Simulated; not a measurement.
# 4 CH3CH2OH in a periodic box: molecular dynamics

Purpose: to see how the packed molecules move, order and perhaps react. The start is relaxed first. Runs: 300 steps of 0.5 fs under a Langevin thermostat at 500 K; 400 steps of 0.5 fs at constant energy, with velocities drawn for 500 K. The molecules were packed at random to 0.789 g/cm³.

Method: DFT PBE+D3(BJ), plane waves, PAW, scalar-relativistic, no spin polarisation.

**1. The system as given**

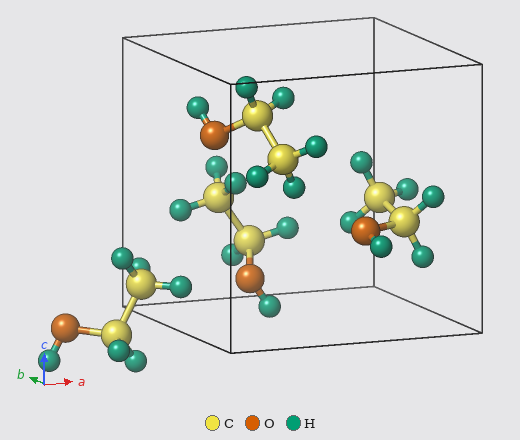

Start, viewed slightly off an axis; carbon yellow, oxygen orange, hydrogen teal. Each atom of the cell is drawn once.

The coordinates stand in the first input below.

**2. Preparing the start**

Contents of input.yaml:

```yaml
accuracy: low
crystal:
  lattice:
    - [7.293633, 0.0, 0.0]
    - [0.0, 7.293633, 0.0]
    - [0.0, 0.0, 7.293633]
  atoms:
    - { symbol: C, position: [0.3399489, 0.3340984, 0.6126905] }
    - { symbol: C, position: [0.3027796, 0.4833754, 0.7516369] }
    - { symbol: O, position: [0.189201, 0.6164683, 0.6641352] }
    - { symbol: H, position: [0.1645965, 0.7130098, 0.7525078] }
    - { symbol: H, position: [0.2344292, 0.4255645, 0.8728893] }
    - { symbol: H, position: [0.432437, 0.545002, 0.7975403] }
    - { symbol: H, position: [0.4268938, 0.2272331, 0.6717764] }
    - { symbol: H, position: [0.2110886, 0.2723091, 0.5681586] }
    - { symbol: H, position: [0.4088615, 0.3916049, 0.492899] }
    - { symbol: C, position: [0.9846841, 0.8172648, 1.0912826] }
    - { symbol: C, position: [0.8850845, 0.8163501, 0.909485] }
    - { symbol: O, position: [0.7366658, 0.9429039, 0.9245314] }
    - { symbol: H, position: [0.6718324, 0.9432088, 0.8082046] }
    - { symbol: H, position: [0.9790248, 0.8564078, 0.7986401] }
    - { symbol: H, position: [0.83474, 0.6776895, 0.8785872] }
    - { symbol: H, position: [1.100704, 0.7223821, 1.0885635] }
    - { symbol: H, position: [1.0355595, 0.9548367, 1.1211434] }
    - { symbol: H, position: [0.8914458, 0.7763304, 1.2009957] }
    - { symbol: C, position: [0.8168629, 0.5492599, 0.3981237] }
    - { symbol: C, position: [0.8292834, 0.3502276, 0.3415268] }
    - { symbol: O, position: [0.646379, 0.2814028, 0.3326099] }
    - { symbol: H, position: [0.6530464, 0.1534478, 0.2962996] }
    - { symbol: H, position: [0.8978552, 0.3384729, 0.2078267] }
    - { symbol: H, position: [0.9111615, 0.2728198, 0.4416268] }
    - { symbol: H, position: [0.9534711, 0.6102634, 0.4074792] }
    - { symbol: H, position: [0.7364722, 0.6261006, 0.2979298] }
    - { symbol: H, position: [0.7497627, 0.5605255, 0.5314526] }
    - { symbol: C, position: [0.3238777, 0.8920964, 0.3752779] }
    - { symbol: C, position: [0.4441913, 0.8876913, 0.206528] }
    - { symbol: O, position: [0.3828469, 0.7384018, 0.0959844] }
    - { symbol: H, position: [0.4594702, 0.7345297, -0.0128698] }
    - { symbol: H, position: [0.4334653, 1.0180955, 0.1317237] }
    - { symbol: H, position: [0.5884943, 0.8696796, 0.2461291] }
    - { symbol: H, position: [0.3642215, 1.0042835, 0.4661468] }
    - { symbol: H, position: [0.1807815, 0.9111503, 0.3357002] }
    - { symbol: H, position: [0.3356266, 0.7629103, 0.4499699] }
basis:
  ecutwfc: 420.0
kpoints:
  mp_grid: { grid: [1, 1, 1] }
hamiltonian:
  xc: pbe
  dispersion: d3bj
scf:
  occupations: { method: fermi_dirac, width: 0.02 }
  lower_state_search: "off"
relax:
  f_tol: 0.3
  max_steps: 15
  adjacent_minimum: "off"
```

On the command line:

```
dft run input.yaml --threads 1 --pin off --max-ram 3072MiB --backend cpu --events-out ev --progress --plain --runs-dir out
```

The program printed, cut to the lines that bear on the results:

```text
Warning: RAYON_NUM_THREADS=1 ignored (pool sized by the plan → 1); use --threads N
[...]
Pseudopotentials: kind: paw
Pseudopotential: C, paw, valence charge 4, recommended cutoff 420 eV (normal), C.paw
Pseudopotential: O, paw, valence charge 6, recommended cutoff 420 eV (normal), O.paw
Pseudopotential: H, paw, valence charge 1, recommended cutoff 420 eV (normal), H.paw
Functional definition: PBE
[...]
Crystal: 36 atoms, lattice volume = 388.000 Å³
Basis set: ecut = 420 eV, 7521 PW (Γ), exchange–correlation on 100×100×100 points (8 copies of the dense FFT grid, shifted against one another)
Bands: 76, of which v1, the nominal top of the filled ones, is band 40 counted from 1 (39 counted from 0)
Symmetry: 1 space group operations
Space group: P1 (ITA 1), of the structure as read, at distance tolerance 7.3e-5 Å
k-points: 1
[...]
SCF iter   1: F=—  HF=-4661.838006 eV  |F-HF|=—  |Δ(HF+E_count)|=         —  Δρ=4.33e-3  dr2=1.33e-1  ethr=1.77e-3  ⟨swp⟩=6.0  Hψ=364  notcnv=0  defer=7
[...]
relax step   1: F+E_penalty+E_count = -4661.80886206 eV  Δ(F+E_penalty+E_count) = +0.000e0 eV  max|allowed force component| = 5.110e-1 eV/Å  Δτ_max = 0.0000 Å  (6 SCF iters, dr2 threshold 1.00e-4 eV, accepted)
[...]
relax step   2: F+E_penalty+E_count = -4662.19269519 eV  Δ(F+E_penalty+E_count) = -3.838e-1 eV  max|allowed force component| = 2.907e-1 eV/Å  Δτ_max = 0.1955 Å  (9 SCF iters, accepted)
[...]
relax step   3: F+E_penalty+E_count = -4662.37239720 eV  Δ(F+E_penalty+E_count) = -1.797e-1 eV  max|allowed force component| = 4.892e-1 eV/Å  Δτ_max = 0.1931 Å  (9 SCF iters, accepted)
[...]
```

**3. The output, continued: start relaxed**

The log, continued:

```text
relax step   4: F+E_penalty+E_count = -4662.50624280 eV  Δ(F+E_penalty+E_count) = -1.338e-1 eV  max|allowed force component| = 7.718e-1 eV/Å  Δτ_max = 0.1909 Å  (9 SCF iters, accepted)
preconditioner: auto → Resta (q_TF=auto, 2.097 Å⁻¹)  ε∞=2.1  [insulator: Δε(μ)=4.650 eV  Ē_g=15.895 eV  σ=0.020 eV  W_gap=1.00  n_scr=56 (ndim 8)  ℏωp=16.9 eV  f_vac=0.279  D(μ)=0.00/eV (n_scr^D=0)  ε∞_Penn≈2.1]
relax step   5: F+E_penalty+E_count = -4662.62148979 eV  Δ(F+E_penalty+E_count) = -1.152e-1 eV  max|allowed force component| = 7.390e-1 eV/Å  Δτ_max = 0.1922 Å  (6 SCF iters, dr2 threshold 1.00e-4 eV, accepted)
preconditioner: auto → Resta (q_TF=auto, 2.097 Å⁻¹)  ε∞=2.1  [insulator: Δε(μ)=4.741 eV  Ē_g=15.916 eV  σ=0.020 eV  W_gap=1.00  n_scr=56 (ndim 8)  ℏωp=16.9 eV  f_vac=0.277  D(μ)=0.00/eV (n_scr^D=0)  ε∞_Penn≈2.1]
relax step   6: F+E_penalty+E_count = -4662.73184875 eV  Δ(F+E_penalty+E_count) = -1.104e-1 eV  max|allowed force component| = 4.547e-1 eV/Å  Δτ_max = 0.1928 Å  (6 SCF iters, dr2 threshold 1.00e-4 eV, accepted)
preconditioner: auto → Resta (q_TF=auto, 2.097 Å⁻¹)  ε∞=2.1  [insulator: Δε(μ)=4.796 eV  Ē_g=15.590 eV  σ=0.020 eV  W_gap=1.00  n_scr=56 (ndim 8)  ℏωp=16.6 eV  f_vac=0.276  D(μ)=0.00/eV (n_scr^D=0)  ε∞_Penn≈2.1]
relax step   7: F+E_penalty+E_count = -4662.81927656 eV  Δ(F+E_penalty+E_count) = -8.743e-2 eV  max|allowed force component| = 1.776e-1 eV/Å  Δτ_max = 0.1933 Å  (9 SCF iters, accepted)
preconditioner: auto → Resta (q_TF=auto, 2.097 Å⁻¹)  ε∞=2.1  [insulator: Δε(μ)=4.768 eV  Ē_g=15.602 eV  σ=0.020 eV  W_gap=1.00  n_scr=56 (ndim 8)  ℏωp=16.6 eV  f_vac=0.275  D(μ)=0.00/eV (n_scr^D=0)  ε∞_Penn≈2.1]
relax step   8: F+E_penalty+E_count = -4662.88194259 eV  Δ(F+E_penalty+E_count) = -6.267e-2 eV  max|allowed force component| = 1.814e-1 eV/Å  Δτ_max = 0.1929 Å  (8 SCF iters, accepted)
preconditioner: auto → Resta (q_TF=auto, 2.097 Å⁻¹)  ε∞=2.1  [insulator: Δε(μ)=4.718 eV  Ē_g=15.601 eV  σ=0.020 eV  W_gap=1.00  n_scr=56 (ndim 8)  ℏωp=16.6 eV  f_vac=0.272  D(μ)=0.00/eV (n_scr^D=0)  ε∞_Penn≈2.1]
relax step   9: F+E_penalty+E_count = -4662.94025340 eV  Δ(F+E_penalty+E_count) = -5.831e-2 eV  max|allowed force component| = 1.467e-1 eV/Å  Δτ_max = 0.1971 Å  (9 SCF iters, accepted)
Free energy (F): -4662.940253 eV
Harris-Foulkes:  -4662.940253 eV  (|F-HF|=6.92e-9)
Internal energy: -4662.940253 eV  (E = F + TS)
E sigma→0 (E₀):  -4662.940253 eV
Fermi energy:    0.355757 eV
--- Per-component energies (eV) ---
  E_band       = -691.212106
  E_kinetic    = 1762.937348
  E_local      = -5675.070480  (includes V_loc(G=0)·N_el)
  E_nonlocal   = 448.880209
  E_hartree    = 2058.037114
  E_xc         = -893.876201
  E_vxc        = -1128.299339  (∫ρ·V_xc dr)
  E_paw        = -1441.948260  (= ΣΔE_a)
  E_vpaw       = -215.711920  (= ΣTr[D̂ρ^β])
  E_aug_tail   = -0.022260  (compensation charges beyond the density's cutoff)
  E_ewald      = -920.584511
  E_disp       = -1.293212  (pairwise vdW)
  E_smearing   = -0.000000  (= −TS)
  E_closure    = -0.000000  (closes the sum)
  Σ components = -4662.940253   (vs F -4662.940253, Δ=0.00e0)
--- Forces (eV/Å), atoms counted from 1 ---
  atom   1  C      0.03014516    -0.00288776     0.03838639
  atom   2  C     -0.07195998     0.02285456    -0.04682209
  atom   3  O      0.11645773    -0.07554885     0.14569409
  atom   4  H     -0.00168601    -0.02021419    -0.08058482
  atom   5  H      0.01117337    -0.01012226    -0.02735195
  atom   6  H     -0.00734190    -0.00701521     0.00134062
  atom   7  H     -0.04653369     0.04922785    -0.01735518
  atom   8  H      0.00781881     0.00496521     0.01044836
  atom   9  H     -0.01031059    -0.00070726     0.03777066
  atom  10  C     -0.00265743     0.01531891    -0.00524023
  atom  11  C     -0.03441207     0.00864204    -0.01985215
  atom  12  O      0.05239449     0.01184291    -0.04286545
  atom  13  H     -0.00992466    -0.03363883     0.04078234
  atom  14  H      0.00476748    -0.00052127    -0.00296812
  atom  15  H     -0.00526531     0.01708393    -0.01013878
  atom  16  H     -0.00415735     0.02236554    -0.00969730
  atom  17  H     -0.00740405    -0.00880464    -0.01621948
[...]
  atom  18  H      0.00618023     0.01126052    -0.00918113
  atom  19  C     -0.00832092    -0.03856236    -0.00831126
  atom  20  C      0.02245619     0.03778138     0.00523095
  atom  21  O     -0.01348042     0.10620666     0.09258733
  atom  22  H      0.03491395    -0.08226825    -0.11230954
  atom  23  H     -0.02147640    -0.00562206     0.03976850
  atom  24  H     -0.02245098     0.03861522    -0.03081038
  atom  25  H      0.00126351    -0.00718905     0.00770048
  atom  26  H      0.02046089    -0.02492742     0.02090110
  atom  27  H      0.02898883     0.00292346    -0.03970338
  atom  28  C      0.03153194     0.04855883    -0.01153749
  atom  29  C     -0.07096489    -0.09906859     0.00925894
  atom  30  O      0.05193867     0.14668241     0.14400956
  atom  31  H     -0.06778583    -0.03028271    -0.03409743
  atom  32  H     -0.00493163    -0.03897236     0.01816566
  atom  33  H     -0.02932570     0.01824085     0.01458689
  atom  34  H     -0.02483537    -0.09151709    -0.07404004
  atom  35  H      0.03982228    -0.00999416    -0.00430743
  atom  36  H      0.00500214     0.02534085    -0.02326505
  max |Σ_I F_I| component: 9.05e-5 eV/Å
--- Relaxed structure (9 steps of the walk, 9 accepted, 0 SCFs on fresh bases) ---
  F+E_penalty+E_count = -4662.94025340 eV   max|allowed force component| = 1.467e-1 eV/Å
  atoms:
    - { symbol: C, position: [0.3328009692105317, 0.3001542424674492, 0.6678559182741284] }
    - { symbol: C, position: [0.36080433301367865, 0.43524484292203325, 0.8233104753853352] }
    - { symbol: O, position: [0.2419567718946696, 0.5899395913050636, 0.7988715905353658] }
    - { symbol: H, position: [0.2704728240098156, 0.6721854427561672, 0.9018890689759296] }
    - { symbol: H, position: [0.33290220860380076, 0.36841086492297564, 0.9566583546764691] }
    - { symbol: H, position: [0.5056962871095813, 0.4802235584506857, 0.8270491631473932] }
    - { symbol: H, position: [0.42267580124015225, 0.18100607029747715, 0.6891365342844868] }
    - { symbol: H, position: [0.18981568248203223, 0.25254517037124835, 0.6634466372272938] }
    - { symbol: H, position: [0.36727074737166726, 0.3609544832590563, 0.5341729655839306] }
    - { symbol: C, position: [0.9292024516739861, 0.887895144804636, 1.0195221169082402] }
    - { symbol: C, position: [0.8464151368032594, 0.8392439362065389, 0.8361888561020807] }
    - { symbol: O, position: [0.6682833057447802, 0.9268206412028562, 0.8232037788420046] }
    - { symbol: H, position: [0.6260216181773754, 0.9170815958572993, 0.697302170931544] }
    - { symbol: H, position: [0.9343839573259626, 0.8869779034893347, 0.7231461396299163] }
    - { symbol: H, position: [0.8316019957739881, 0.6896448528478875, 0.8232687813501085] }
    - { symbol: H, position: [1.0598101527304071, 0.8162818217477977, 1.0375975991453659] }
    - { symbol: H, position: [0.9564219290714452, 1.0358238214095499, 1.0300292817813932] }
    - { symbol: H, position: [0.8385324388964815, 0.8459254685029083, 1.132166180110686] }
    - { symbol: C, position: [0.8198730896206653, 0.5171611035791461, 0.4397804333476729] }
    - { symbol: C, position: [0.867188553681445, 0.3583309118815704, 0.3142510568652352] }
    - { symbol: O, position: [0.7030537201741629, 0.2546587050898712, 0.2834160975072274] }
    - { symbol: H, position: [0.7263963250951453, 0.1679495813753285, 0.1857578236935558] }
    - { symbol: H, position: [0.9233089304753028, 0.4098936550970032, 0.18303748014946672] }
    - { symbol: H, position: [0.9736094994112783, 0.2709990149332629, 0.3783869603876455] }
    - { symbol: H, position: [0.9435639039524778, 0.5957420290086355, 0.4742635603360984] }
    - { symbol: H, position: [0.7196396556349107, 0.6082566634447402, 0.3733961170729195] }
    - { symbol: H, position: [0.7592761812526543, 0.4659834751570341, 0.5680930338899578] }
    - { symbol: C, position: [0.29363097577518926, 0.8632310732718977, 0.376695241198211] }
    - { symbol: C, position: [0.4270593240117421, 0.917622324483877, 0.22634033314562113] }
    - { symbol: O, position: [0.4132990496151727, 0.7958365909995779, 0.07217549050816914] }
    - { symbol: H, position: [0.5044239070656328, 0.8391859423259764, -0.01844352762045542] }
    - { symbol: H, position: [0.4015613732303068, 1.0603520148591676, 0.1826951572936194] }
    - { symbol: H, position: [0.5684598794259764, 0.9124295921797668, 0.2811658362267415] }
    - { symbol: H, position: [0.3074458982136505, 0.95887178473083, 0.4925946685540948] }
    - { symbol: H, position: [0.1510246962299783, 0.8707648473311558, 0.3291607035440548] }
    - { symbol: H, position: [0.31936312600069483, 0.7237695374301948, 0.4275507210084944] }
```

Wall time 17 s (1 thread of Intel Xeon Platinum 8488C (Sapphire Rapids), shared host); peak memory 0.46 GiB.

The steps of the relaxation:

```
step  energy from step 1 (eV/cell)  largest force component (eV/Å)
   1                        0.0000                          0.5110
   2                       -0.3838                          0.2907
   3                       -0.5635                          0.4892
   4                       -0.6974                          0.7718
   5                       -0.8126                          0.7390
   6                       -0.9230                          0.4547
   7                       -1.0104                          0.1776
   8                       -1.0731                          0.1814
   9                       -1.1314                          0.1467
```

Step 1 is the start.

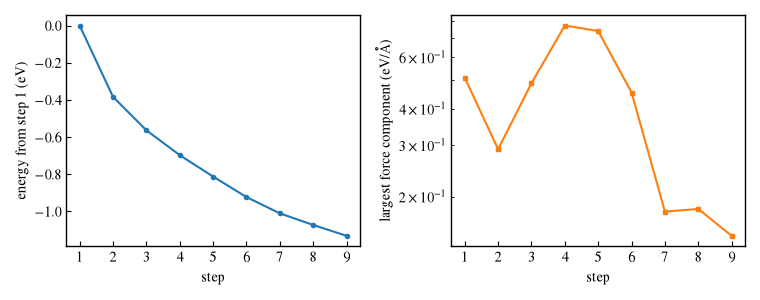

How energy and force went from step to step.

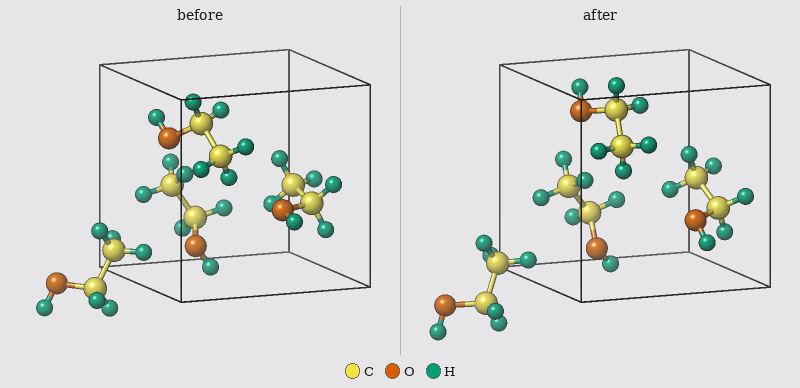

The structure before (left) and after (right), drawn at the same scale. Each atom of the cell is drawn once.

Largest move: H4, 1.37 Å.

**4. Run 1**

300 steps of 0.5 fs under a Langevin thermostat at 500 K, from the relaxed start.

Contents of input.yaml:

```yaml
accuracy: low
crystal:
  lattice:
    - [7.293633, 0.0, 0.0]
    - [0.0, 7.293633, 0.0]
    - [0.0, 0.0, 7.293633]
  atoms:
    - { symbol: C, position: [0.33280097, 0.30015424, 0.66785592] }
    - { symbol: C, position: [0.36080433, 0.43524484, 0.82331048] }
    - { symbol: O, position: [0.24195677, 0.58993959, 0.79887159] }
    - { symbol: H, position: [0.27047282, 0.67218544, 0.90188907] }
    - { symbol: H, position: [0.33290221, 0.36841086, 0.95665835] }
    - { symbol: H, position: [0.50569629, 0.48022356, 0.82704916] }
    - { symbol: H, position: [0.4226758, 0.18100607, 0.68913653] }
    - { symbol: H, position: [0.18981568, 0.25254517, 0.66344664] }
    - { symbol: H, position: [0.36727075, 0.36095448, 0.53417297] }
    - { symbol: C, position: [0.92920245, 0.88789514, 1.01952212] }
    - { symbol: C, position: [0.84641514, 0.83924394, 0.83618886] }
    - { symbol: O, position: [0.66828331, 0.92682064, 0.82320378] }
    - { symbol: H, position: [0.62602162, 0.9170816, 0.69730217] }
    - { symbol: H, position: [0.93438396, 0.8869779, 0.72314614] }
    - { symbol: H, position: [0.831602, 0.68964485, 0.82326878] }
    - { symbol: H, position: [1.05981015, 0.81628182, 1.0375976] }
    - { symbol: H, position: [0.95642193, 1.03582382, 1.03002928] }
    - { symbol: H, position: [0.83853244, 0.84592547, 1.13216618] }
    - { symbol: C, position: [0.81987309, 0.5171611, 0.43978043] }
    - { symbol: C, position: [0.86718855, 0.35833091, 0.31425106] }
    - { symbol: O, position: [0.70305372, 0.25465871, 0.2834161] }
    - { symbol: H, position: [0.72639633, 0.16794958, 0.18575782] }
    - { symbol: H, position: [0.92330893, 0.40989366, 0.18303748] }
    - { symbol: H, position: [0.9736095, 0.27099901, 0.37838696] }
    - { symbol: H, position: [0.9435639, 0.59574203, 0.47426356] }
    - { symbol: H, position: [0.71963966, 0.60825666, 0.37339612] }
    - { symbol: H, position: [0.75927618, 0.46598348, 0.56809303] }
    - { symbol: C, position: [0.29363098, 0.86323107, 0.37669524] }
    - { symbol: C, position: [0.42705932, 0.91762232, 0.22634033] }
    - { symbol: O, position: [0.41329905, 0.79583659, 0.07217549] }
    - { symbol: H, position: [0.50442391, 0.83918594, -0.01844353] }
    - { symbol: H, position: [0.40156137, 1.06035201, 0.18269516] }
    - { symbol: H, position: [0.56845988, 0.91242959, 0.28116584] }
    - { symbol: H, position: [0.3074459, 0.95887178, 0.49259467] }
    - { symbol: H, position: [0.1510247, 0.87076485, 0.3291607] }
    - { symbol: H, position: [0.31936313, 0.72376954, 0.42755072] }
basis:
  ecutwfc: 420.0
kpoints:
  mp_grid: { grid: [1, 1, 1] }
hamiltonian:
  xc: pbe
  dispersion: d3bj
scf:
  occupations: { method: fermi_dirac, width: 0.02 }
  lower_state_search: "off"
md:
  timestep: 0.5
  n_steps: 300
  ensemble: nvt_langevin
  temperature: 500.0
  initial_velocities: maxwell_boltzmann
  seed: 348867
  friction: 0.02
```

On the command line:

```
dft run input.yaml --threads 1 --pin off --max-ram 3072MiB --backend cpu --events-out ev --progress --plain --runs-dir out
```

The program printed, cut to the lines that bear on the results:

```text
Warning: md: disabling space-group detection — thermal motion breaks the input geometry's symmetry, so no spatial operation reduces the k-mesh or symmetrises the density; time reversal is kept, so that k and −k are solved as one point where they differ and the mesh holds both, and exact [...]
Warning: RAYON_NUM_THREADS=1 ignored (pool sized by the plan → 1); use --threads N
[...]
Pseudopotentials: kind: paw
Pseudopotential: C, paw, valence charge 4, recommended cutoff 420 eV (normal), C.paw
Pseudopotential: O, paw, valence charge 6, recommended cutoff 420 eV (normal), O.paw
[...]
Bands: 76, of which v1, the nominal top of the filled ones, is band 40 counted from 1 (39 counted from 0)
Symmetry: 1 space group operations
k-points: 1
[...]
SCF iter   1: F=—  HF=-4662.953141 eV  |F-HF|=—  |Δ(HF+E_count)|=         —  Δρ=3.83e-3  dr2=8.22e-2  ethr=1.77e-3  ⟨swp⟩=6.0  Hψ=358  notcnv=0  defer=7
[...]
md step     0: t =     0.00 fs  T =   486.1 K  F+E_penalty+E_count = -4662.94025343 eV  E_kin = 2.262050 eV  (9 SCF iters)
[...]
md step     4: t =     2.00 fs  T =   421.0 K  F+E_penalty+E_count = -4662.49746229 eV  E_kin = 1.958981 eV  (8 SCF iters)
md step     5: t =     2.50 fs  T =   379.6 K  F+E_penalty+E_count = -4662.34873761 eV  E_kin = 1.766491 eV  (5 SCF iters)
```

**5. The output, continued: dynamics from the start**

Output, continued, cut to the lines that bear on the results:

```text
md step     6: t =     3.00 fs  T =   337.3 K  F+E_penalty+E_count = -4662.22990222 eV  E_kin = 1.569383 eV  (6 SCF iters)
[...]
md step    23: t =    11.50 fs  T =   377.0 K  F+E_penalty+E_count = -4662.01372059 eV  E_kin = 1.754325 eV  (6 SCF iters)
[...]
md step    40: t =    20.00 fs  T =   376.5 K  F+E_penalty+E_count = -4661.63138973 eV  E_kin = 1.751773 eV  (8 SCF iters)
[...]
  atom   3  O     -0.65301897     0.13187618    -0.86463683
  atom   4  H      0.11400171     0.87129667     1.21086697
  atom   5  H      0.26387436     0.50170931    -0.47890411
  atom   6  H     -0.39816487     0.27089678     0.79429127
  atom   7  H     -1.24184756     1.90069687    -0.93547154
  atom   8  H      2.05430419     1.49137355     0.51244097
[...]
--- MD trajectory: 300 steps, t = 0.0 → 150.0 fs ---
  final state: T = 483.4 K   F+E_penalty+E_count = -4660.89369096 eV   E_kin = 2.249239 eV
```

Run time: 7.3 min. Hardware: 1 thread of Intel Xeon Platinum 8488C (Sapphire Rapids), shared host; peak memory 0.47 GiB.

(Part 1 of 3 ends here.)
